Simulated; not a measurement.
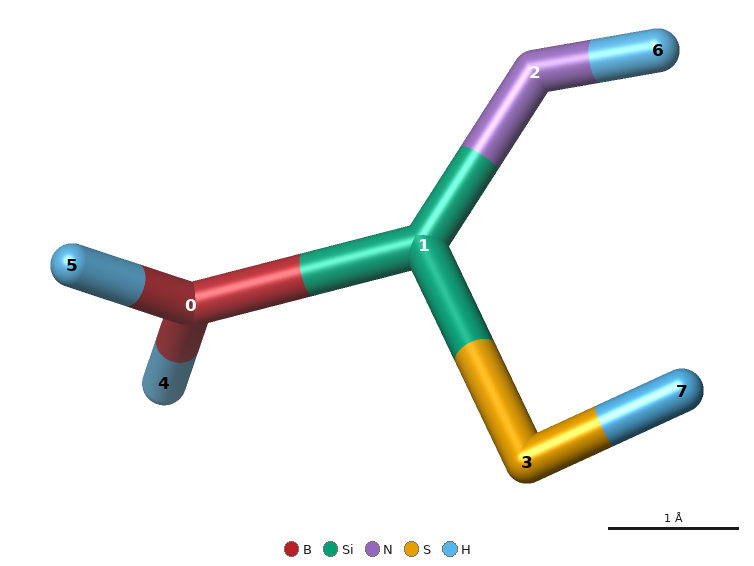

The structure as it stands in the input. Atoms are numbered from 0, in the order of the input.

The calculation was set up as follows.

```yaml
crystal:
  periodic: [false, false, false]
  atoms:
    - {symbol: B, position_ang: [-0.914400, 1.506670, -0.186160]}
    - {symbol: Si, position_ang: [0.243120, -0.010770, 0.054120]}
    - {symbol: N, position_ang: [1.827960, -0.057080, 0.366230]}
    - {symbol: S, position_ang: [-0.985040, -1.826760, -0.172560]}
    - {symbol: H, position_ang: [-1.115820, 1.950710, -1.248700]}
    - {symbol: H, position_ang: [-1.452710, 2.003010, 0.723970]}
    - {symbol: H, position_ang: [2.369840, -0.903150, 0.472850]}
    - {symbol: H, position_ang: [0.027050, -2.662630, -0.009740]}
basis:
  gaussian: {orbitals: def2-TZVP}
hamiltonian: {xc: pbe0, dispersion: d4}
relax: {f_tol: 0.005, max_steps: 200}
```

It was started with:

```sh
dft run in.yaml --threads 2 --pin off --events-out ev --progress --plain --max-ram 4352MiB
```

What the program printed (its end):

```
mean field -20935.09208258 eV, -769.3504437198 hartree, gradient 8.2e-5 eV, S^2 0.000000; 1 other end points of the search recorded, 0 dependent functions left out
the calculation of the forces begins
reference -20935.09211367 eV, -769.3504448624 hartree; 23, 23 occupied and 137, 137 virtual orbitals, 1039 factors
Total energy: -20935.25755132 eV, -769.3565245837 hartree
Atom 0 at    -0.900612     1.519051    -0.188976 Å, force    -0.001993     0.001450    -0.000504 eV/Å
Atom 1 at     0.183271    -0.139547     0.062133 Å, force     0.000058     0.000462    -0.000045 eV/Å
Atom 2 at     1.638073    -0.028910     0.713442 Å, force    -0.000672    -0.001941    -0.000210 eV/Å
Atom 3 at    -0.864881    -1.855482    -0.630924 Å, force     0.001110    -0.000790     0.000384 eV/Å
Atom 4 at    -1.977201     1.479499    -0.701986 Å, force     0.003230     0.000494     0.001617 eV/Å
Atom 5 at    -0.451194     2.556631     0.183806 Å, force    -0.000868    -0.001942    -0.000954 eV/Å
Atom 6 at     2.260325    -0.810007     0.872597 Å, force    -0.000080     0.001509    -0.000014 eV/Å
Atom 7 at     0.112219    -2.721235    -0.310082 Å, force    -0.000784     0.000757    -0.000274 eV/Å
Dipole moment:    -0.204045    -0.239926    -0.121815 e Å
```

Time and hardware: a run of the PBE0-D4/def2-TZVP relaxation behind this (8 atoms in its input) took 2.7 min of wall time on 2 threads of Arm Neoverse V2. The host was shared, and the program was a development build.
